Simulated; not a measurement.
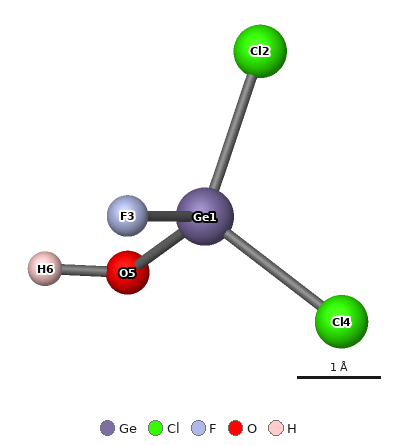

Figure 1. The structure as given in the input (ball-and-stick view, seen at a tilt; atoms are numbered from 1 in the order of the input). Sticks mark near contacts. Bond lengths as drawn: Cl–Ge 2.14 to 2.17 Å, F–Ge 1.74 Å, Ge–O 1.76 Å and H–O 1.00 Å.

## Molecular dynamics, with input and output: GeHCl₂OF (part 1 of 3)

System: GeHCl₂OF.
Method: RKS PBE/def2-SVP.

It belongs to a series of runs on one base structure; here: dynamics from the last frame of an earlier run. Figures and captions count atoms from 1; the log counts them from 0 in places.

### Input
```yaml
crystal:
  periodic: [false, false, false]
  atoms:
    - { symbol: Ge, position_ang: [-0.08098, -0.019464, 0.051274] }
    - { symbol: Cl, position_ang: [0.017464, 0.044633, 2.189281] }
    - { symbol: F, position_ang: [1.538602, 0.087663, -0.572036] }
    - { symbol: Cl, position_ang: [-0.94184, 1.803997, -0.737788] }
    - { symbol: O, position_ang: [-0.884432, -1.460904, -0.559975] }
    - { symbol: H, position_ang: [-0.306798, -2.22908, -0.843423] }
basis:
  gaussian: { orbitals: def2-SVP }
hamiltonian:
  xc: pbe
md:
  timestep: 0.5
  n_steps: 166
  ensemble: nvt_nose_hoover
  temperature: 200.0
  initial_velocities: maxwell_boltzmann
  seed: 54339
  nose_hoover: { tau: 100.0, chain_length: 3 }
```

Run on 2 threads of Arm Neoverse V2, 24 GiB of memory available, shared host.

Run as:
```bash
dft run input.yaml --threads 2 --pin off --max-ram 3072MiB --backend cpu --events-out ev --progress --plain --runs-dir out
```

### Output
```
Engine: dft, aarch64-unknown-linux-gnu
Functional definition: PBE
  parameter kappa = 0.804
  parameter beta = 0.06672455060314922
  exchange = pbe_x(kappa = kappa, mu = beta*pi^2/3)
  correlation = pbe_c(beta = beta)
1090 factors; their error is unknown
mean field evaluation 1: about -86298.3336 eV, gradient 6.6e1 eV
mean field evaluation 2: about -86252.0277 eV, gradient 1.6e2 eV
mean field evaluation 4: about -86305.0124 eV, gradient 1.6e1 eV
mean field evaluation 8: about -86305.4729 eV, gradient 5.7e-2 eV
mean field evaluation 16: about -86305.4051 eV, gradient 2.9e-5 eV
mean field -86305.40514321 eV, -3171.6651391084 hartree, gradient 2.9e-5 eV, S^2 0.000000; 0 other end points of the search recorded, 0 dependent functions left out
the calculation of the forces begins
reference -86305.40517131 eV, -3171.6651401409 hartree; 42, 42 occupied and 59, 59 virtual orbitals, 1090 factors
md step     0: t =     0.00 fs  T =   200.0 K  F+E_penalty+E_count = -86305.40514321 eV  E_kin = 0.103408 eV  conserved = -86305.30173521 eV  (27 SCF iters)
these checks for a lower state are left out or cut short: starts, cluster_reference, orbital_swaps, neighbouring_geometries, increment
1090 factors; their error is unknown
mean field -86305.41338633 eV, -3171.6654420374 hartree, gradient 6.1e-5 eV, S^2 0.000000; 0 other end points of the search recorded, 0 dependent functions left out
the calculation of the forces begins
reference -86305.41341440 eV, -3171.6654430688 hartree; 42, 42 occupied and 59, 59 virtual orbitals, 1090 factors
md step     1: t =     0.50 fs  T =   215.6 K  F+E_penalty+E_count = -86305.41338633 eV  E_kin = 0.111480 eV  conserved = -86305.30190614 eV  (27 SCF iters)
[... from here on the SCF iterations and repeated set-up lines of each step are left out, up to the last step ...]
md step     2: t =     1.00 fs  T =   230.5 K  F+E_penalty+E_count = -86305.42124935 eV  E_kin = 0.119165 eV  conserved = -86305.30208356 eV  (27 SCF iters)
md step     3: t =     1.50 fs  T =   239.4 K  F+E_penalty+E_count = -86305.42597596 eV  E_kin = 0.123783 eV  conserved = -86305.30219140 eV  (27 SCF iters)
md step     4: t =     2.00 fs  T =   239.4 K  F+E_penalty+E_count = -86305.42592569 eV  E_kin = 0.123754 eV  conserved = -86305.30216717 eV  (27 SCF iters)
md step     5: t =     2.50 fs  T =   231.1 K  F+E_penalty+E_count = -86305.42150807 eV  E_kin = 0.119494 eV  conserved = -86305.30200546 eV  (27 SCF iters)
md step     6: t =     3.00 fs  T =   219.4 K  F+E_penalty+E_count = -86305.41521368 eV  E_kin = 0.113416 eV  conserved = -86305.30178518 eV  (27 SCF iters)
md step     7: t =     3.50 fs  T =   210.3 K  F+E_penalty+E_count = -86305.41038540 eV  E_kin = 0.108729 eV  conserved = -86305.30163850 eV  (27 SCF iters)
md step     8: t =     4.00 fs  T =   208.0 K  F+E_penalty+E_count = -86305.40923623 eV  E_kin = 0.107552 eV  conserved = -86305.30166150 eV  (27 SCF iters)
md step     9: t =     4.50 fs  T =   211.9 K  F+E_penalty+E_count = -86305.41142829 eV  E_kin = 0.109562 eV  conserved = -86305.30183781 eV  (27 SCF iters)
md step    10: t =     5.00 fs  T =   217.0 K  F+E_penalty+E_count = -86305.41430319 eV  E_kin = 0.112215 eV  conserved = -86305.30205472 eV  (27 SCF iters)
md step    11: t =     5.50 fs  T =   217.3 K  F+E_penalty+E_count = -86305.41455914 eV  E_kin = 0.112330 eV  conserved = -86305.30218883 eV  (27 SCF iters)
md step    12: t =     6.00 fs  T =   208.7 K  F+E_penalty+E_count = -86305.41011290 eV  E_kin = 0.107883 eV  conserved = -86305.30218363 eV  (27 SCF iters)
md step    13: t =     6.50 fs  T =   191.3 K  F+E_penalty+E_count = -86305.40099987 eV  E_kin = 0.098886 eV  conserved = -86305.30206133 eV  (27 SCF iters)
md step    14: t =     7.00 fs  T =   168.5 K  F+E_penalty+E_count = -86305.38908638 eV  E_kin = 0.087141 eV  conserved = -86305.30188730 eV  (27 SCF iters)
md step    15: t =     7.50 fs  T =   145.6 K  F+E_penalty+E_count = -86305.37708137 eV  E_kin = 0.075288 eV  conserved = -86305.30173091 eV  (27 SCF iters)
md step    16: t =     8.00 fs  T =   127.2 K  F+E_penalty+E_count = -86305.36744971 eV  E_kin = 0.065743 eV  conserved = -86305.30164179 eV  (27 SCF iters)
md step    17: t =     8.50 fs  T =   115.8 K  F+E_penalty+E_count = -86305.36160717 eV  E_kin = 0.059897 eV  conserved = -86305.30164334 eV  (27 SCF iters)
md step    18: t =     9.00 fs  T =   111.7 K  F+E_penalty+E_count = -86305.35953158 eV  E_kin = 0.057732 eV  conserved = -86305.30173305 eV  (27 SCF iters)
md step    19: t =     9.50 fs  T =   111.9 K  F+E_penalty+E_count = -86305.35980719 eV  E_kin = 0.057859 eV  conserved = -86305.30188279 eV  (28 SCF iters)
md step    20: t =    10.00 fs  T =   112.2 K  F+E_penalty+E_count = -86305.36009209 eV  E_kin = 0.057989 eV  conserved = -86305.30204050 eV  (27 SCF iters)
md step    21: t =    10.50 fs  T =   107.9 K  F+E_penalty+E_count = -86305.35796647 eV  E_kin = 0.055770 eV  conserved = -86305.30213797 eV  (27 SCF iters)
md step    22: t =    11.00 fs  T =    96.4 K  F+E_penalty+E_count = -86305.35200290 eV  E_kin = 0.049834 eV  conserved = -86305.30211520 eV  (27 SCF iters)
md step    23: t =    11.50 fs  T =    78.6 K  F+E_penalty+E_count = -86305.34266941 eV  E_kin = 0.040663 eV  conserved = -86305.30195784 eV  (27 SCF iters)
md step    24: t =    12.00 fs  T =    59.4 K  F+E_penalty+E_count = -86305.33249194 eV  E_kin = 0.030721 eV  conserved = -86305.30172752 eV  (28 SCF iters)
md step    25: t =    12.50 fs  T =    45.4 K  F+E_penalty+E_count = -86305.32506020 eV  E_kin = 0.023475 eV  conserved = -86305.30154649 eV  (28 SCF iters)
md step    26: t =    13.00 fs  T =    41.8 K  F+E_penalty+E_count = -86305.32315983 eV  E_kin = 0.021602 eV  conserved = -86305.30152344 eV  (20 SCF iters)
md step    27: t =    13.50 fs  T =    49.2 K  F+E_penalty+E_count = -86305.32714602 eV  E_kin = 0.025446 eV  conserved = -86305.30167196 eV  (23 SCF iters)
md step    28: t =    14.00 fs  T =    63.5 K  F+E_penalty+E_count = -86305.33473954 eV  E_kin = 0.032821 eV  conserved = -86305.30189996 eV  (28 SCF iters)
md step    29: t =    14.50 fs  T =    78.0 K  F+E_penalty+E_count = -86305.34239984 eV  E_kin = 0.040313 eV  conserved = -86305.30208044 eV  (28 SCF iters)
md step    30: t =    15.00 fs  T =    87.3 K  F+E_penalty+E_count = -86305.34725287 eV  E_kin = 0.045127 eV  conserved = -86305.30213419 eV  (27 SCF iters)
md step    31: t =    15.50 fs  T =    89.6 K  F+E_penalty+E_count = -86305.34834546 eV  E_kin = 0.046312 eV  conserved = -86305.30205963 eV  (27 SCF iters)
md step    32: t =    16.00 fs  T =    86.8 K  F+E_penalty+E_count = -86305.34673255 eV  E_kin = 0.044869 eV  conserved = -86305.30190947 eV  (27 SCF iters)
md step    33: t =    16.50 fs  T =    83.2 K  F+E_penalty+E_count = -86305.34469750 eV  E_kin = 0.043010 eV  conserved = -86305.30175269 eV  (27 SCF iters)
md step    34: t =    17.00 fs  T =    83.4 K  F+E_penalty+E_count = -86305.34468172 eV  E_kin = 0.043122 eV  conserved = -86305.30164578 eV  (27 SCF iters)
md step    35: t =    17.50 fs  T =    90.6 K  F+E_penalty+E_count = -86305.34836988 eV  E_kin = 0.046856 eV  conserved = -86305.30162239 eV  (27 SCF iters)
md step    36: t =    18.00 fs  T =   105.6 K  F+E_penalty+E_count = -86305.35613170 eV  E_kin = 0.054577 eV  conserved = -86305.30169091 eV  (27 SCF iters)
md step    37: t =    18.50 fs  T =   126.1 K  F+E_penalty+E_count = -86305.36687934 eV  E_kin = 0.065215 eV  conserved = -86305.30183401 eV  (27 SCF iters)
md step    38: t =    19.00 fs  T =   148.1 K  F+E_penalty+E_count = -86305.37835312 eV  E_kin = 0.076555 eV  conserved = -86305.30200836 eV  (27 SCF iters)
md step    39: t =    19.50 fs  T =   166.2 K  F+E_penalty+E_count = -86305.38782795 eV  E_kin = 0.085938 eV  conserved = -86305.30214855 eV  (27 SCF iters)
md step    40: t =    20.00 fs  T =   176.5 K  F+E_penalty+E_count = -86305.39314605 eV  E_kin = 0.091271 eV  conserved = -86305.30218602 eV  (26 SCF iters)
md step    41: t =    20.50 fs  T =   178.0 K  F+E_penalty+E_count = -86305.39376412 eV  E_kin = 0.092046 eV  conserved = -86305.30208502 eV  (28 SCF iters)
md step    42: t =    21.00 fs  T =   173.7 K  F+E_penalty+E_count = -86305.39125619 eV  E_kin = 0.089797 eV  conserved = -86305.30188164 eV  (27 SCF iters)
md step    43: t =    21.50 fs  T =   169.2 K  F+E_penalty+E_count = -86305.38871648 eV  E_kin = 0.087508 eV  conserved = -86305.30168674 eV  (27 SCF iters)
md step    44: t =    22.00 fs  T =   170.2 K  F+E_penalty+E_count = -86305.38907407 eV  E_kin = 0.087983 eV  conserved = -86305.30162385 eV  (27 SCF iters)
md step    45: t =    22.50 fs  T =   178.2 K  F+E_penalty+E_count = -86305.39326266 eV  E_kin = 0.092116 eV  conserved = -86305.30173657 eV  (27 SCF iters)
md step    46: t =    23.00 fs  T =   190.1 K  F+E_penalty+E_count = -86305.39958328 eV  E_kin = 0.098283 eV  conserved = -86305.30195193 eV  (27 SCF iters)
md step    47: t =    23.50 fs  T =   199.9 K  F+E_penalty+E_count = -86305.40478176 eV  E_kin = 0.103360 eV  conserved = -86305.30213824 eV  (27 SCF iters)
md step    48: t =    24.00 fs  T =   202.3 K  F+E_penalty+E_count = -86305.40601152 eV  E_kin = 0.104597 eV  conserved = -86305.30219893 eV  (27 SCF iters)
md step    49: t =    24.50 fs  T =   195.4 K  F+E_penalty+E_count = -86305.40231739 eV  E_kin = 0.101048 eV  conserved = -86305.30212035 eV  (27 SCF iters)
md step    50: t =    25.00 fs  T =   181.5 K  F+E_penalty+E_count = -86305.39489890 eV  E_kin = 0.093859 eV  conserved = -86305.30195349 eV  (27 SCF iters)
md step    51: t =    25.50 fs  T =   165.5 K  F+E_penalty+E_count = -86305.38634797 eV  E_kin = 0.085546 eV  conserved = -86305.30177471 eV  (27 SCF iters)
md step    52: t =    26.00 fs  T =   152.5 K  F+E_penalty+E_count = -86305.37947220 eV  E_kin = 0.078850 eV  conserved = -86305.30164996 eV  (27 SCF iters)
md step    53: t =    26.50 fs  T =   146.4 K  F+E_penalty+E_count = -86305.37624452 eV  E_kin = 0.075705 eV  conserved = -86305.30161898 eV  (27 SCF iters)
md step    54: t =    27.00 fs  T =   148.1 K  F+E_penalty+E_count = -86305.37715177 eV  E_kin = 0.076592 eV  conserved = -86305.30169226 eV  (27 SCF iters)
md step    55: t =    27.50 fs  T =   155.4 K  F+E_penalty+E_count = -86305.38103001 eV  E_kin = 0.080368 eV  conserved = -86305.30184909 eV  (27 SCF iters)
md step    56: t =    28.00 fs  T =   163.7 K  F+E_penalty+E_count = -86305.38541693 eV  E_kin = 0.084627 eV  conserved = -86305.30203643 eV  (27 SCF iters)
md step    57: t =    28.50 fs  T =   167.4 K  F+E_penalty+E_count = -86305.38741710 eV  E_kin = 0.086550 eV  conserved = -86305.30217600 eV  (27 SCF iters)
md step    58: t =    29.00 fs  T =   162.7 K  F+E_penalty+E_count = -86305.38494585 eV  E_kin = 0.084130 eV  conserved = -86305.30218806 eV  (27 SCF iters)
md step    59: t =    29.50 fs  T =   149.6 K  F+E_penalty+E_count = -86305.37794020 eV  E_kin = 0.077334 eV  conserved = -86305.30203847 eV  (28 SCF iters)
md step    60: t =    30.00 fs  T =   132.5 K  F+E_penalty+E_count = -86305.36881505 eV  E_kin = 0.068518 eV  conserved = -86305.30178462 eV  (28 SCF iters)
md step    61: t =    30.50 fs  T =   118.9 K  F+E_penalty+E_count = -86305.36151884 eV  E_kin = 0.061489 eV  conserved = -86305.30156853 eV  (28 SCF iters)
md step    62: t =    31.00 fs  T =   114.9 K  F+E_penalty+E_count = -86305.35936164 eV  E_kin = 0.059419 eV  conserved = -86305.30152925 eV  (28 SCF iters)
md step    63: t =    31.50 fs  T =   121.6 K  F+E_penalty+E_count = -86305.36294605 eV  E_kin = 0.062891 eV  conserved = -86305.30169166 eV  (28 SCF iters)
md step    64: t =    32.00 fs  T =   134.5 K  F+E_penalty+E_count = -86305.36979311 eV  E_kin = 0.069540 eV  conserved = -86305.30194576 eV  (28 SCF iters)
md step    65: t =    32.50 fs  T =   146.2 K  F+E_penalty+E_count = -86305.37597058 eV  E_kin = 0.075589 eV  conserved = -86305.30213672 eV  (28 SCF iters)
md step    66: t =    33.00 fs  T =   151.0 K  F+E_penalty+E_count = -86305.37842945 eV  E_kin = 0.078079 eV  conserved = -86305.30217322 eV  (28 SCF iters)
md step    67: t =    33.50 fs  T =   147.5 K  F+E_penalty+E_count = -86305.37645311 eV  E_kin = 0.076282 eV  conserved = -86305.30206259 eV  (28 SCF iters)
md step    68: t =    34.00 fs  T =   138.7 K  F+E_penalty+E_count = -86305.37162667 eV  E_kin = 0.071708 eV  conserved = -86305.30187652 eV  (28 SCF iters)
md step    69: t =    34.50 fs  T =   129.8 K  F+E_penalty+E_count = -86305.36677633 eV  E_kin = 0.067099 eV  conserved = -86305.30169942 eV  (28 SCF iters)
md step    70: t =    35.00 fs  T =   126.0 K  F+E_penalty+E_count = -86305.36464920 eV  E_kin = 0.065138 eV  conserved = -86305.30159589 eV  (28 SCF iters)
md step    71: t =    35.50 fs  T =   130.4 K  F+E_penalty+E_count = -86305.36687226 eV  E_kin = 0.067422 eV  conserved = -86305.30159789 eV  (28 SCF iters)
md step    72: t =    36.00 fs  T =   143.0 K  F+E_penalty+E_count = -86305.37341752 eV  E_kin = 0.073931 eV  conserved = -86305.30170416 eV  (27 SCF iters)
md step    73: t =    36.50 fs  T =   160.6 K  F+E_penalty+E_count = -86305.38261657 eV  E_kin = 0.083031 eV  conserved = -86305.30188076 eV  (28 SCF iters)
md step    74: t =    37.00 fs  T =   178.0 K  F+E_penalty+E_count = -86305.39171621 eV  E_kin = 0.092037 eV  conserved = -86305.30206288 eV  (28 SCF iters)
md step    75: t =    37.50 fs  T =   190.0 K  F+E_penalty+E_count = -86305.39791361 eV  E_kin = 0.098225 eV  conserved = -86305.30216886 eV  (27 SCF iters)
md step    76: t =    38.00 fs  T =   193.6 K  F+E_penalty+E_count = -86305.39963020 eV  E_kin = 0.100079 eV  conserved = -86305.30213254 eV  (27 SCF iters)
md step    77: t =    38.50 fs  T =   190.0 K  F+E_penalty+E_count = -86305.39749340 eV  E_kin = 0.098224 eV  conserved = -86305.30195194 eV  (27 SCF iters)
md step    78: t =    39.00 fs  T =   184.5 K  F+E_penalty+E_count = -86305.39430575 eV  E_kin = 0.095370 eV  conserved = -86305.30171796 eV  (27 SCF iters)
md step    79: t =    39.50 fs  T =   183.6 K  F+E_penalty+E_count = -86305.39362860 eV  E_kin = 0.094933 eV  conserved = -86305.30157633 eV  (27 SCF iters)
md step    80: t =    40.00 fs  T =   191.4 K  F+E_penalty+E_count = -86305.39759932 eV  E_kin = 0.098955 eV  conserved = -86305.30162533 eV  (27 SCF iters)
md step    81: t =    40.50 fs  T =   206.4 K  F+E_penalty+E_count = -86305.40548234 eV  E_kin = 0.106736 eV  conserved = -86305.30183547 eV  (27 SCF iters)
md step    82: t =    41.00 fs  T =   222.9 K  F+E_penalty+E_count = -86305.41410148 eV  E_kin = 0.115231 eV  conserved = -86305.30207462 eV  (27 SCF iters)
md step    83: t =    41.50 fs  T =   233.9 K  F+E_penalty+E_count = -86305.41979802 eV  E_kin = 0.120914 eV  conserved = -86305.30221096 eV  (28 SCF iters)
md step    84: t =    42.00 fs  T =   235.4 K  F+E_penalty+E_count = -86305.42043143 eV  E_kin = 0.121691 eV  conserved = -86305.30219306 eV  (27 SCF iters)
md step    85: t =    42.50 fs  T =   227.7 K  F+E_penalty+E_count = -86305.41621886 eV  E_kin = 0.117741 eV  conserved = -86305.30205425 eV  (27 SCF iters)
md step    86: t =    43.00 fs  T =   214.9 K  F+E_penalty+E_count = -86305.40928145 eV  E_kin = 0.111105 eV  conserved = -86305.30186968 eV  (27 SCF iters)
md step    87: t =    43.50 fs  T =   202.3 K  F+E_penalty+E_count = -86305.40250086 eV  E_kin = 0.104590 eV  conserved = -86305.30171369 eV  (27 SCF iters)
md step    88: t =    44.00 fs  T =   194.6 K  F+E_penalty+E_count = -86305.39834656 eV  E_kin = 0.100619 eV  conserved = -86305.30163633 eV  (27 SCF iters)
md step    89: t =    44.50 fs  T =   194.2 K  F+E_penalty+E_count = -86305.39805537 eV  E_kin = 0.100408 eV  conserved = -86305.30165848 eV  (27 SCF iters)
md step    90: t =    45.00 fs  T =   200.4 K  F+E_penalty+E_count = -86305.40128050 eV  E_kin = 0.103625 eV  conserved = -86305.30177245 eV  (27 SCF iters)
md step    91: t =    45.50 fs  T =   209.8 K  F+E_penalty+E_count = -86305.40621636 eV  E_kin = 0.108500 eV  conserved = -86305.30194290 eV  (27 SCF iters)
md step    92: t =    46.00 fs  T =   217.4 K  F+E_penalty+E_count = -86305.41018124 eV  E_kin = 0.112412 eV  conserved = -86305.30210939 eV  (27 SCF iters)
md step    93: t =    46.50 fs  T =   218.3 K  F+E_penalty+E_count = -86305.41059530 eV  E_kin = 0.112854 eV  conserved = -86305.30219719 eV  (27 SCF iters)
md step    94: t =    47.00 fs  T =   210.0 K  F+E_penalty+E_count = -86305.40614414 eV  E_kin = 0.108566 eV  conserved = -86305.30214835 eV  (27 SCF iters)
md step    95: t =    47.50 fs  T =   194.1 K  F+E_penalty+E_count = -86305.39765274 eV  E_kin = 0.100369 eV  conserved = -86305.30196128 eV  (27 SCF iters)
```

Timing: the PBE/def2-SVP dynamics run behind this (6 atoms in its input) took 4 min on 2 threads of Arm Neoverse V2. The machine was shared with other jobs. The program was a development build.
